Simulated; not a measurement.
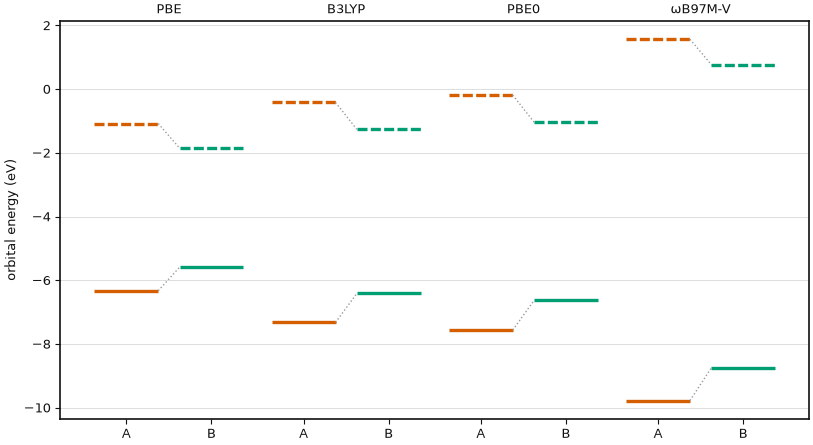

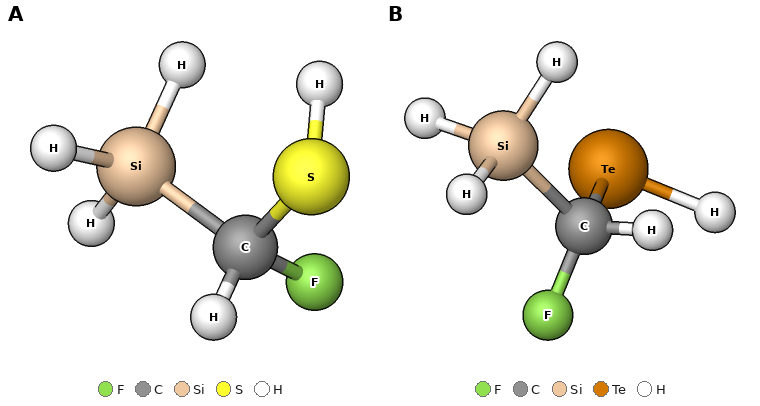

One change: A, CH₅FSSi (SMILES F[C@H]([SiH3])S), becomes B, CH₅FSiTe (SMILES F[C@H]([SiH3])[TeH]). SH on C is replaced by TeH. HOMO (solid) and LUMO (dashed) computed in def2-TZVPP at PBE0-D4/def2-TZVP geometries, both minima by their frequencies, gas phase. Empty levels above zero depend strongly on the basis.

Q: What does the change do to HOMO and LUMO?

A: PBE: the HOMO rises by 0.74 eV, the LUMO falls by 0.77 eV, and the separation goes from 5.25 to 3.74 eV. B3LYP: the HOMO rises by 0.91 eV, the LUMO falls by 0.84 eV, and the separation goes from 6.91 to 5.15 eV. PBE0: the HOMO rises by 0.93 eV, the LUMO falls by 0.85 eV, and the separation goes from 7.38 to 5.60 eV. ωB97M-V: the HOMO rises by 1.03 eV, the LUMO falls by 0.79 eV, and the separation goes from 11.34 to 9.52 eV.

Q: Do the functionals agree on the effect?

A: They agree on the direction for both levels; the HOMO shift lies between 0.74 and 1.03 eV and the LUMO shift between −0.85 and −0.77 eV, while the separations themselves differ by up to 6.1 eV between functionals.

Caveats: core potentials past krypton; spin-orbit coupling is left out, and with Te it can shift these values.
